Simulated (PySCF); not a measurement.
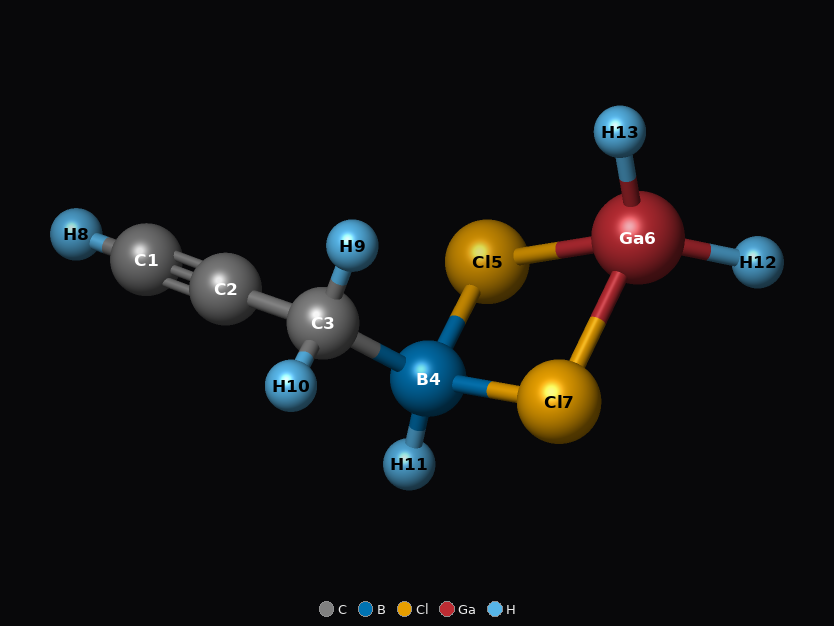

The geometry was computed by an optimisation with GFN2-xTB. No frequency run is at hand to confirm it as a minimum. Properties computed with B3LYP/pcJ-1 (pcSseg-1 on Ga) indirect spin-spin coupling, non-relativistic, gas phase (PySCF 2.14.0). Isotopes: 11B, 13C, 1H.

Give the spin–spin coupling constants of these pairs, with the number of bonds between them: C3/B4, B4/H11, C2/B4, B4/H9, B4/H10, C1/B4, B4/H12.

```tsv
pair	bonds apart	J (Hz)
C3, B4	1	57.4
B4, H11	1	169.7
C2, B4	2	−2.9
B4, H9	2	−10.4
B4, H10	2	−2.8
C1, B4	3	3.3
B4, H12	3	−0.9
```

The geometry is semi-empirical. Around B, Ga such bond lengths and angles can be off by a tenth of an ångström or more and by several degrees, and values that hang on the shape move with them.

The PySCF run behind this (13 atoms in its input) took 95 s of wall time on one thread of Arm Neoverse V1, with a peak memory of 1.1 GiB. The host was shared with other jobs, which can slow a run.
